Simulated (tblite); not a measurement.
## Run report: C4H7FN2Si, geometry relaxation (part 1 of 2)

The run: geometry relaxation of C4H7FN2Si. Method and program: GFN2-xTB geometry optimisation, gas phase (tblite 0.8.0).

It belongs to a series of runs on one base structure; here: H on C replaced by CH2F.

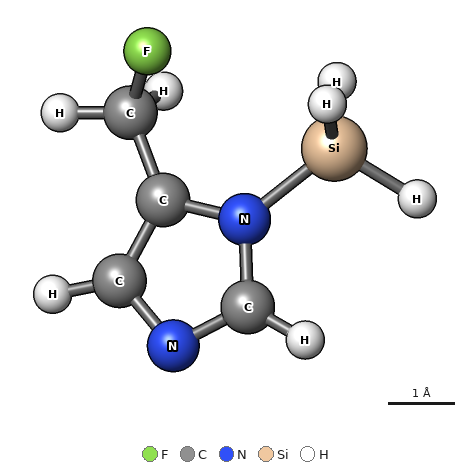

Fig. 1: The starting structure (ball-and-stick view, seen at a tilt).

**The input**
```
{"job": {"kind": "relax", "xc": "GFN2-xTB", "basis": "xTB"}, "charge": 0, "multiplicity": 1}
F     -1.050900    -2.096500    -0.498600
C     -1.409600    -1.184600     0.448000
C     -0.815200     0.135600     0.156800
C     -1.426100     1.390000     0.094900
N     -0.519000     2.359400    -0.200000
C      0.624400     1.735900    -0.362300
N      0.493300     0.399000    -0.154700
Si     1.842100    -0.724200    -0.253200
H     -2.492600    -1.148400     0.489900
H     -1.053800    -1.563000     1.427800
H     -2.469600     1.623100     0.276100
H      1.562400     2.216300    -0.613700
H      3.111300    -0.008700    -0.005700
H      1.903200    -1.348200    -1.610100
H      1.695700    -1.777800     0.783000
```

The first line tells a small driver script what to run in tblite; the rest is the geometry in Å.

Machine: 1 CPU thread, shared host.

Launched with:
```bash
OMP_NUM_THREADS=1 python <driver script> task.json out
```

**Log**
```
step      E/eV     max force
  0    -665.94588    2.309
  1    -666.03684    0.749
  2    -666.06130    0.345
  3    -666.07367    0.215
  4    -666.07843    0.196
  5    -666.08464    0.152
  6    -666.08872    0.170
  7    -666.09259    0.183
  8    -666.09476    0.110
  9    -666.09628    0.100
 10    -666.09759    0.106
 11    -666.09889    0.106
 12    -666.10009    0.087
 13    -666.10104    0.066
 14    -666.10166    0.063
 15    -666.10206    0.050
 16    -666.10246    0.058
 17    -666.10305    0.091
 18    -666.10385    0.105
 19    -666.10471    0.107
 20    -666.10544    0.087
 21    -666.10609    0.076
 22    -666.10677    0.076
 23    -666.10745    0.073
 24    -666.10793    0.049
 25    -666.10822    0.039
 26    -666.10845    0.045
 27    -666.10869    0.051
 28    -666.10890    0.036
 29    -666.10905    0.030
 30    -666.10917    0.028
 31    -666.10929    0.041
 32    -666.10944    0.047
 33    -666.10959    0.034
 34    -666.10975    0.027
 35    -666.10991    0.028
 36    -666.11006    0.038
 37    -666.11019    0.037
 38    -666.11032    0.029
 39    -666.11047    0.031
 40    -666.11062    0.026
 41    -666.11074    0.027
 42    -666.11082    0.022
 43    -666.11089    0.026
 44    -666.11097    0.025
 45    -666.11107    0.027
 46    -666.11118    0.029
 47    -666.11131    0.029
 48    -666.11153    0.041
 49    -666.11187    0.051
 50    -666.11221    0.046
 51    -666.11241    0.026
 52    -666.11248    0.021
 53    -666.11252    0.020
 54    -666.11258    0.025
 55    -666.11266    0.024
 56    -666.11274    0.019
 57    -666.11279    0.017
 58    -666.11282    0.016
 59    -666.11285    0.013
 60    -666.11287    0.011
 61    -666.11290    0.011
 62    -666.11291    0.011
 63    -666.11292    0.010
```

**Trajectory as extended XYZ (Å, eV, eV/Å), 32 of the 64 frames kept, from step=0 to step=63**
```
15
Properties=species:S:1:pos:R:3:forces:R:3 step=0 energy=-665.94588
F    -1.0509   -2.0965   -0.4986    0.1120  -0.4340  -0.2920
C    -1.4096   -1.1846    0.4480    0.4820   0.0690   0.7310
C    -0.8152    0.1356    0.1568   -0.6470   2.1840  -0.3810
C    -1.4261    1.3900    0.0949    0.0160  -0.7180   0.2180
N    -0.5190    2.3594   -0.2000    0.2640  -0.4040  -0.1360
C     0.6244    1.7359   -0.3623   -0.8930   0.3710   0.2160
N     0.4933    0.3990   -0.1547    1.0950  -0.7930   0.0770
Si    1.8421   -0.7242   -0.2532    0.5070  -0.8580  -0.2750
H    -2.4926   -1.1484    0.4899   -0.3010   0.1740  -0.1700
H    -1.0538   -1.5630    1.4278    0.0580  -0.0610  -0.2560
H    -2.4696    1.6231    0.2761    0.4210  -0.0130  -0.0760
H     1.5624    2.2163   -0.6137   -0.4100  -0.2800   0.1090
H     3.1113   -0.0087   -0.0057   -0.4050   0.0690  -0.0150
H     1.9032   -1.3482   -1.6101   -0.1820   0.3140   0.4900
H     1.6957   -1.7778    0.7830   -0.1190   0.3810  -0.2420
15
Properties=species:S:1:pos:R:3:forces:R:3 step=2 energy=-666.06130
F    -1.0482   -2.1045   -0.5031    0.0320   0.0570   0.1200
C    -1.3995   -1.1772    0.4602    0.0030   0.1810  -0.1150
C    -0.8226    0.1662    0.1488    0.1950  -0.1210  -0.0800
C    -1.4323    1.3853    0.1000    0.2850   0.0470  -0.0300
N    -0.5178    2.3536   -0.2034   -0.1020   0.0090  -0.0580
C     0.6118    1.7381   -0.3576   -0.0680  -0.2520   0.1010
N     0.5148    0.3863   -0.1518   -0.0130   0.0320   0.1280
Si    1.8566   -0.7477   -0.2602    0.1980  -0.2780  -0.0480
H    -2.4974   -1.1437    0.4851    0.1360   0.1310  -0.1080
H    -1.0500   -1.5653    1.4232    0.1800  -0.0550  -0.0140
H    -2.4583    1.6227    0.2741   -0.1210   0.0810   0.0180
H     1.5487    2.2084   -0.6102   -0.2500  -0.1040   0.0590
H     3.0997   -0.0064   -0.0061   -0.2370   0.0920  -0.0030
H     1.8979   -1.3402   -1.5980   -0.1280   0.0760   0.0500
H     1.6921   -1.7679    0.7770   -0.1130   0.1020  -0.0200
15
Properties=species:S:1:pos:R:3:forces:R:3 step=4 energy=-666.07843
F    -1.0459   -2.1034   -0.4987    0.0430   0.0360   0.0450
C    -1.3960   -1.1687    0.4588    0.0530  -0.0710   0.0050
C    -0.8155    0.1652    0.1442    0.0040   0.0120   0.0270
C    -1.4279    1.3872    0.1005    0.0460  -0.1340  -0.0250
N    -0.5200    2.3531   -0.2070    0.0410  -0.0590  -0.0220
C     0.6076    1.7294   -0.3526    0.0200  -0.0370   0.0320
N     0.5207    0.3825   -0.1453    0.0060  -0.0640   0.0750
Si    1.8664   -0.7624   -0.2629   -0.1110   0.1010   0.0430
H    -2.4922   -1.1359    0.4789    0.0930   0.1370  -0.0670
H    -1.0411   -1.5674    1.4203    0.0960   0.0370  -0.0730
H    -2.4581    1.6255    0.2739   -0.0010   0.0180  -0.0030
H     1.5348    2.2020   -0.6068   -0.0010  -0.0020   0.0030
H     3.0867   -0.0009   -0.0062   -0.0820   0.1280   0.0140
H     1.8906   -1.3359   -1.5952   -0.1020  -0.0410  -0.1620
H     1.6856   -1.7623    0.7761   -0.1070  -0.0610   0.1080
15
Properties=species:S:1:pos:R:3:forces:R:3 step=6 energy=-666.08872
F    -1.0403   -2.1008   -0.4932    0.0710  -0.0890  -0.1160
C    -1.3891   -1.1670    0.4581    0.0540  -0.0500   0.0370
C    -0.8097    0.1617    0.1439   -0.0920   0.0480   0.0840
C    -1.4254    1.3813    0.0992   -0.0550  -0.0500  -0.0330
N    -0.5179    2.3473   -0.2113   -0.0570  -0.0770   0.0360
C     0.6065    1.7209   -0.3466    0.1440   0.0340  -0.0270
N     0.5251    0.3760   -0.1349   -0.0440   0.0580   0.0110
Si    1.8647   -0.7668   -0.2623   -0.1050  -0.0290  -0.0290
H    -2.4815   -1.1194    0.4694   -0.0090   0.0620   0.0020
H    -1.0268   -1.5661    1.4134    0.0410   0.0220   0.0400
H    -2.4559    1.6279    0.2731    0.0630  -0.0470  -0.0230
H     1.5260    2.1976   -0.6043    0.1630   0.0420  -0.0230
H     3.0708    0.0136   -0.0051   -0.0310   0.1010   0.0120
H     1.8768   -1.3355   -1.6050   -0.0820   0.0030  -0.0120
H     1.6724   -1.7627    0.7836   -0.0620  -0.0280   0.0400
15
Properties=species:S:1:pos:R:3:forces:R:3 step=8 energy=-666.09476
F    -1.0324   -2.1034   -0.4956    0.0360  -0.0360  -0.0620
C    -1.3821   -1.1695    0.4582    0.0140  -0.0370  -0.0150
C    -0.8089    0.1597    0.1486    0.0180   0.0100   0.0220
C    -1.4261    1.3755    0.0959    0.0100   0.0290  -0.0170
N    -0.5170    2.3394   -0.2127   -0.0400   0.0780   0.0050
C     0.6109    1.7180   -0.3436    0.0920   0.0490  -0.0310
N     0.5252    0.3749   -0.1271    0.0140   0.0320  -0.0150
Si    1.8573   -0.7707   -0.2629   -0.0010  -0.0630  -0.0080
H    -2.4739   -1.1052    0.4634   -0.0040  -0.0510   0.0390
H    -1.0146   -1.5642    1.4118   -0.0060  -0.0240   0.0640
H    -2.4524    1.6269    0.2713   -0.0280  -0.0390  -0.0190
H     1.5308    2.1974   -0.6041    0.0810  -0.0070   0.0100
H     3.0571    0.0292   -0.0039   -0.0930   0.0050  -0.0130
H     1.8623   -1.3353   -1.6124   -0.0680   0.0270   0.0820
H     1.6595   -1.7647    0.7909   -0.0240   0.0260  -0.0420
15
Properties=species:S:1:pos:R:3:forces:R:3 step=10 energy=-666.09759
F    -1.0270   -2.1065   -0.5005    0.0020   0.0440   0.0390
C    -1.3783   -1.1734    0.4577    0.0180   0.0070  -0.0110
C    -0.8077    0.1597    0.1520    0.0590   0.0110  -0.0390
C    -1.4259    1.3752    0.0935    0.0540   0.0200   0.0070
N    -0.5165    2.3397   -0.2130    0.0310   0.0680  -0.0240
C     0.6151    1.7207   -0.3440   -0.0100   0.0190  -0.0020
N     0.5260    0.3774   -0.1255    0.0400   0.0080  -0.0100
Si    1.8532   -0.7746   -0.2631   -0.0070   0.0340   0.0330
H    -2.4712   -1.1036    0.4640    0.0410  -0.0940   0.0260
H    -1.0108   -1.5649    1.4149   -0.0250  -0.0340  -0.0170
H    -2.4527    1.6237    0.2692   -0.0290  -0.0200  -0.0230
H     1.5397    2.1976   -0.6037   -0.0230  -0.0350   0.0340
H     3.0464    0.0354   -0.0042   -0.0740  -0.0190  -0.0150
H     1.8522   -1.3340   -1.6107   -0.0580  -0.0080   0.0220
H     1.6531   -1.7645    0.7914   -0.0190   0.0000  -0.0210
15
Properties=species:S:1:pos:R:3:forces:R:3 step=12 energy=-666.10009
F    -1.0212   -2.1067   -0.5027    0.0080   0.0520   0.0530
C    -1.3726   -1.1755    0.4570    0.0240   0.0560   0.0170
C    -0.8028    0.1608    0.1525   -0.0080   0.0320  -0.0350
C    -1.4226    1.3768    0.0918    0.0230  -0.0030   0.0110
N    -0.5140    2.3436   -0.2150    0.0150  -0.0110  -0.0100
C     0.6182    1.7243   -0.3442   -0.0160  -0.0050   0.0120
N     0.5297    0.3810   -0.1244   -0.0080   0.0080   0.0030
Si    1.8487   -0.7772   -0.2616   -0.0460   0.0560   0.0150
H    -2.4655   -1.1086    0.4660    0.0380  -0.0780   0.0060
H    -1.0085   -1.5681    1.4163   -0.0070  -0.0200  -0.0570
H    -2.4535    1.6188    0.2652    0.0430  -0.0100  -0.0320
H     1.5466    2.1953   -0.6007   -0.0380  -0.0070   0.0280
H     3.0306    0.0409   -0.0056    0.0300   0.0060   0.0000
H     1.8375   -1.3332   -1.6073   -0.0440  -0.0380  -0.0300
H     1.6449   -1.7643    0.7906   -0.0160  -0.0380   0.0210
15
Properties=species:S:1:pos:R:3:forces:R:3 step=14 energy=-666.10166
F    -1.0161   -2.1039   -0.5014    0.0390   0.0160  -0.0040
C    -1.3672   -1.1737    0.4573    0.0000   0.0210   0.0150
C    -0.7998    0.1628    0.1511   -0.0440   0.0140   0.0080
C    -1.4194    1.3782    0.0909   -0.0190   0.0090  -0.0090
N    -0.5118    2.3458   -0.2169   -0.0170  -0.0150   0.0080
C     0.6198    1.7262   -0.3434    0.0050  -0.0030   0.0100
N     0.5316    0.3840   -0.1231   -0.0310   0.0010   0.0080
Si    1.8434   -0.7769   -0.2600   -0.0100  -0.0150  -0.0150
H    -2.4594   -1.1161    0.4676   -0.0100  -0.0280  -0.0010
H    -1.0064   -1.5715    1.4143    0.0340   0.0040  -0.0120
H    -2.4515    1.6151    0.2603    0.0280   0.0130  -0.0250
H     1.5492    2.1934   -0.5970    0.0000   0.0300   0.0100
H     3.0213    0.0455   -0.0065    0.0630   0.0020   0.0030
H     1.8241   -1.3347   -1.6064   -0.0320  -0.0290  -0.0060
H     1.6378   -1.7662    0.7913   -0.0070  -0.0200   0.0100
15
Properties=species:S:1:pos:R:3:forces:R:3 step=16 energy=-666.10246
F    -1.0115   -2.1010   -0.5008    0.0440   0.0050  -0.0270
C    -1.3654   -1.1718    0.4581   -0.0140  -0.0320  -0.0060
C    -0.8011    0.1645    0.1507   -0.0080  -0.0070   0.0190
C    -1.4188    1.3795    0.0900   -0.0200   0.0140  -0.0180
N    -0.5115    2.3465   -0.2173   -0.0030   0.0170   0.0030
C     0.6203    1.7270   -0.3425    0.0010   0.0010   0.0080
N     0.5304    0.3852   -0.1222    0.0010  -0.0110   0.0090
Si    1.8407   -0.7769   -0.2599    0.0330  -0.0270  -0.0040
H    -2.4576   -1.1221    0.4686   -0.0240  -0.0020   0.0000
H    -1.0036   -1.5727    1.4126    0.0470   0.0190   0.0200
H    -2.4497    1.6147    0.2566   -0.0430   0.0380  -0.0110
H     1.5500    2.1947   -0.5946   -0.0020   0.0240   0.0100
H     3.0220    0.0465   -0.0068    0.0130  -0.0350  -0.0100
H     1.8167   -1.3377   -1.6064   -0.0260  -0.0150   0.0180
H     1.6349   -1.7684    0.7920    0.0010   0.0090  -0.0130
15
Properties=species:S:1:pos:R:3:forces:R:3 step=18 energy=-666.10385
F    -0.9985   -2.0952   -0.5022    0.0220   0.0040  -0.0220
C    -1.3629   -1.1713    0.4594    0.0030  -0.0530  -0.0270
C    -0.8045    0.1675    0.1518    0.0410  -0.0140   0.0070
C    -1.4199    1.3831    0.0866   -0.0100  -0.0040  -0.0070
N    -0.5111    2.3490   -0.2178    0.0170   0.0200  -0.0090
C     0.6212    1.7286   -0.3397   -0.0140   0.0010   0.0090
N     0.5285    0.3866   -0.1197    0.0380  -0.0070   0.0170
Si    1.8383   -0.7791   -0.2599    0.0240   0.0110   0.0180
H    -2.4562   -1.1338    0.4703    0.0080   0.0110  -0.0010
H    -0.9938   -1.5729    1.4111    0.0270   0.0340   0.0220
H    -2.4503    1.6177    0.2483   -0.0890   0.0550   0.0000
H     1.5512    2.1994   -0.5889   -0.0240  -0.0070   0.0160
H     3.0243    0.0450   -0.0086   -0.0490  -0.0800  -0.0280
H     1.7997   -1.3449   -1.6047   -0.0090  -0.0010   0.0280
H     1.6295   -1.7717    0.7922    0.0160   0.0310  -0.0240
15
Properties=species:S:1:pos:R:3:forces:R:3 step=20 energy=-666.10544
F    -0.9800   -2.0881   -0.5057   -0.0110  -0.0060  -0.0060
C    -1.3580   -1.1731    0.4596    0.0410   0.0000  -0.0220
C    -0.8064    0.1709    0.1537    0.0220  -0.0010  -0.0090
C    -1.4224    1.3871    0.0818   -0.0090  -0.0260   0.0120
N    -0.5103    2.3521   -0.2190   -0.0120  -0.0190  -0.0070
C     0.6219    1.7304   -0.3354   -0.0170   0.0050   0.0100
N     0.5285    0.3884   -0.1145    0.0120   0.0180   0.0290
Si    1.8358   -0.7822   -0.2594   -0.0500   0.0310   0.0090
H    -2.4527   -1.1471    0.4720    0.0590   0.0080  -0.0070
H    -0.9789   -1.5710    1.4102   -0.0110   0.0340  -0.0060
H    -2.4552    1.6246    0.2373   -0.0170   0.0300  -0.0060
H     1.5514    2.2045   -0.5804   -0.0150  -0.0240   0.0150
H     3.0230    0.0391   -0.0127   -0.0320  -0.0750  -0.0310
H     1.7763   -1.3537   -1.6007    0.0120   0.0060   0.0190
H     1.6226   -1.7740    0.7913    0.0270   0.0200   0.0000
15
Properties=species:S:1:pos:R:3:forces:R:3 step=22 energy=-666.10677
F    -0.9675   -2.0840   -0.5092   -0.0120  -0.0220   0.0010
C    -1.3515   -1.1745    0.4580    0.0380   0.0400   0.0020
C    -0.8063    0.1729    0.1547   -0.0310   0.0120  -0.0080
C    -1.4253    1.3881    0.0792   -0.0100  -0.0090   0.0080
N    -0.5112    2.3529   -0.2203   -0.0460  -0.0190   0.0030
C     0.6214    1.7319   -0.3314   -0.0090   0.0180   0.0100
N     0.5293    0.3909   -0.1083   -0.0350   0.0310   0.0240
Si    1.8306   -0.7832   -0.2587   -0.0750  -0.0090  -0.0120
H    -2.4460   -1.1550    0.4722    0.0510   0.0050  -0.0140
H    -0.9687   -1.5668    1.4095   -0.0140   0.0070  -0.0150
H    -2.4599    1.6319    0.2292    0.0630  -0.0180  -0.0120
H     1.5504    2.2065   -0.5734    0.0140  -0.0090   0.0070
H     3.0197    0.0293   -0.0181    0.0310  -0.0250  -0.0210
H     1.7607   -1.3592   -1.5963    0.0140   0.0040  -0.0060
H     1.6197   -1.7737    0.7909    0.0200  -0.0060   0.0350
15
Properties=species:S:1:pos:R:3:forces:R:3 step=24 energy=-666.10793
F    -0.9561   -2.0810   -0.5122    0.0030  -0.0190   0.0090
C    -1.3435   -1.1742    0.4563   -0.0020   0.0090   0.0090
C    -0.8079    0.1753    0.1551   -0.0240   0.0100  -0.0030
C    -1.4285    1.3889    0.0770   -0.0010   0.0210  -0.0120
N    -0.5145    2.3536   -0.2215   -0.0220   0.0270   0.0030
C     0.6198    1.7351   -0.3269   -0.0050   0.0250   0.0090
N     0.5278    0.3953   -0.1012   -0.0190   0.0180   0.0020
Si    1.8211   -0.7840   -0.2583   -0.0130  -0.0370  -0.0060
H    -2.4367   -1.1630    0.4719   -0.0040   0.0130  -0.0170
H    -0.9599   -1.5624    1.4080    0.0090  -0.0190   0.0000
H    -2.4616    1.6381    0.2207    0.0270  -0.0400  -0.0010
H     1.5503    2.2080   -0.5660    0.0120   0.0050   0.0060
H     3.0192    0.0168   -0.0250    0.0280  -0.0060  -0.0210
H     1.7470   -1.3647   -1.5925    0.0030   0.0050  -0.0250
H     1.6190   -1.7739    0.7927    0.0070  -0.0100   0.0470
15
Properties=species:S:1:pos:R:3:forces:R:3 step=26 energy=-666.10845
F    -0.9508   -2.0804   -0.5126    0.0060  -0.0040   0.0160
C    -1.3403   -1.1736    0.4561   -0.0150  -0.0140  -0.0010
C    -0.8098    0.1772    0.1550    0.0180   0.0030  -0.0040
C    -1.4296    1.3905    0.0752    0.0040   0.0110  -0.0130
N    -0.5167    2.3558   -0.2218    0.0160   0.0270   0.0010
C     0.6187    1.7381   -0.3244   -0.0010   0.0100   0.0060
N     0.5262    0.3983   -0.0982    0.0200  -0.0010  -0.0100
Si    1.8163   -0.7859   -0.2582    0.0210  -0.0120   0.0100
H    -2.4330   -1.1665    0.4710   -0.0230   0.0130  -0.0110
H    -0.9555   -1.5617    1.4072    0.0100  -0.0130   0.0030
H    -2.4614    1.6385    0.2167   -0.0390  -0.0220   0.0070
H     1.5509    2.2092   -0.5622   -0.0050   0.0080   0.0100
H     3.0208    0.0106   -0.0295   -0.0100  -0.0200  -0.0250
H     1.7409   -1.3672   -1.5925   -0.0050   0.0080  -0.0160
H     1.6190   -1.7748    0.7963    0.0020   0.0060   0.0290
15
Properties=species:S:1:pos:R:3:forces:R:3 step=28 energy=-666.10890
F    -0.9467   -2.0809   -0.5118    0.0020   0.0090   0.0120
C    -1.3387   -1.1736    0.4560   -0.0070   0.0020  -0.0050
C    -0.8103    0.1789    0.1545    0.0260  -0.0030  -0.0050
C    -1.4304    1.3924    0.0730   -0.0010  -0.0150   0.0010
N    -0.5179    2.3590   -0.2219    0.0210  -0.0150   0.0050
C     0.6180    1.7412   -0.3219    0.0110  -0.0100   0.0000
N     0.5263    0.4008   -0.0965    0.0240  -0.0100  -0.0110
Si    1.8136   -0.7890   -0.2577    0.0080   0.0120   0.0080
H    -2.4316   -1.1673    0.4690   -0.0110   0.0050  -0.0020
H    -0.9517   -1.5622    1.4067   -0.0100   0.0050  -0.0060
H    -2.4633    1.6364    0.2144   -0.0350  -0.0090   0.0020
H     1.5511    2.2106   -0.5587   -0.0040   0.0190   0.0100
H     3.0214    0.0044   -0.0351   -0.0120  -0.0170  -0.0210
H     1.7363   -1.3679   -1.5938   -0.0110   0.0070   0.0050
H     1.6194   -1.7748    0.8019   -0.0010   0.0210   0.0050
15
Properties=species:S:1:pos:R:3:forces:R:3 step=30 energy=-666.10917
F    -0.9443   -2.0810   -0.5107   -0.0010   0.0050  -0.0010
C    -1.3379   -1.1733    0.4556    0.0000   0.0130  -0.0020
C    -0.8091    0.1796    0.1540   -0.0010  -0.0080  -0.0030
C    -1.4312    1.3925    0.0718    0.0010  -0.0180   0.0080
N    -0.5179    2.3598   -0.2215   -0.0020  -0.0260   0.0090
C     0.6183    1.7423   -0.3204    0.0100  -0.0100  -0.0020
N     0.5276    0.4017   -0.0959   -0.0030  -0.0060  -0.0030
Si    1.8124   -0.7907   -0.2571   -0.0060   0.0040  -0.0050
H    -2.4313   -1.1667    0.4674    0.0040   0.0010   0.0010
H    -0.9501   -1.5620    1.4061   -0.0220   0.0120  -0.0030
H    -2.4660    1.6345    0.2133    0.0180  -0.0130  -0.0080
H     1.5510    2.2125   -0.5560    0.0050   0.0220   0.0080
H     3.0212   -0.0004   -0.0399    0.0150   0.0030  -0.0120
H     1.7331   -1.3677   -1.5942   -0.0150   0.0010   0.0120
H     1.6198   -1.7732    0.8058   -0.0030   0.0190   0.0000
15
Properties=species:S:1:pos:R:3:forces:R:3 step=33 energy=-666.10959
F    -0.9394   -2.0797   -0.5095   -0.0050  -0.0130  -0.0170
C    -1.3367   -1.1718    0.4545    0.0000  -0.0180  -0.0030
C    -0.8074    0.1796    0.1526   -0.0070  -0.0100   0.0000
C    -1.4316    1.3906    0.0706    0.0140   0.0050   0.0010
N    -0.5178    2.3583   -0.2197   -0.0120   0.0190   0.0000
C     0.6198    1.7433   -0.3179   -0.0130   0.0090   0.0050
N     0.5294    0.4025   -0.0952   -0.0070   0.0050   0.0070
Si    1.8099   -0.7924   -0.2568    0.0150  -0.0010  -0.0080
H    -2.4300   -1.1672    0.4654    0.0030   0.0070  -0.0060
H    -0.9503   -1.5598    1.4051   -0.0140   0.0070   0.0230
H    -2.4678    1.6296    0.2091    0.0330  -0.0070  -0.0070
H     1.5514    2.2193   -0.5494   -0.0100  -0.0070   0.0100
H     3.0235   -0.0079   -0.0501    0.0230   0.0160  -0.0060
H     1.7235   -1.3683   -1.5927   -0.0160  -0.0170  -0.0010
H     1.6192   -1.7680    0.8121   -0.0040   0.0070   0.0030
```

Timing: the GFN2-xTB geometry optimisation behind this (15 atoms in its input) took 0.41 s (wall time) on one thread of Arm Neoverse V1, with a peak memory of 0.18 GiB. The machine was shared, so the time is rough.
